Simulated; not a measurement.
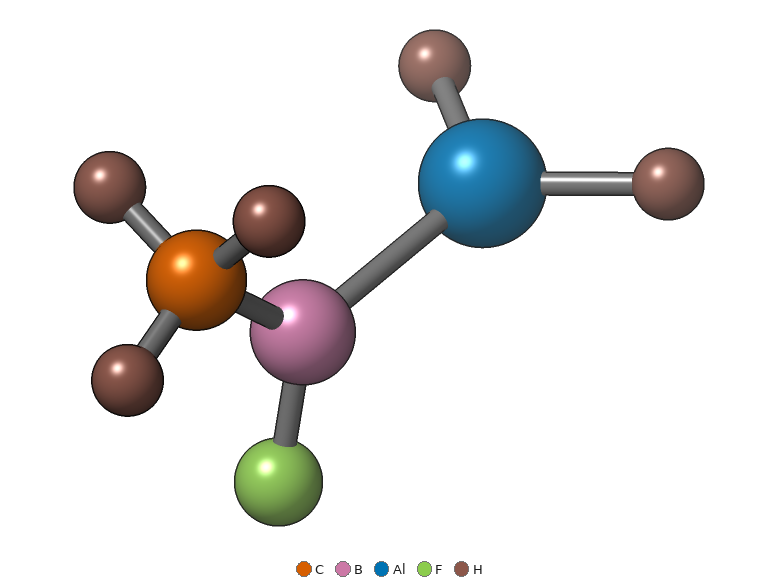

The computed structure is the end point of a PBE0-D4/def2-TZVP optimisation. No frequency run is at hand to confirm it as a minimum. Method: RKS PBE0-D4/def2-TZVPP.

Give the LUMO energy (Kohn–Sham orbital) at this level.

−1.71 eV.

What is the HOMO energy (Kohn–Sham orbital)?

−7.11 eV.

What is the dispersion correction?

−10.9 kJ/mol.

Run time: the PBE0-D4/def2-TZVPP run behind this (9 atoms in its input) took 2.6 s (wall time) on 2 threads of AMD EPYC 7R32. The host was shared with other jobs. The program was a development build.
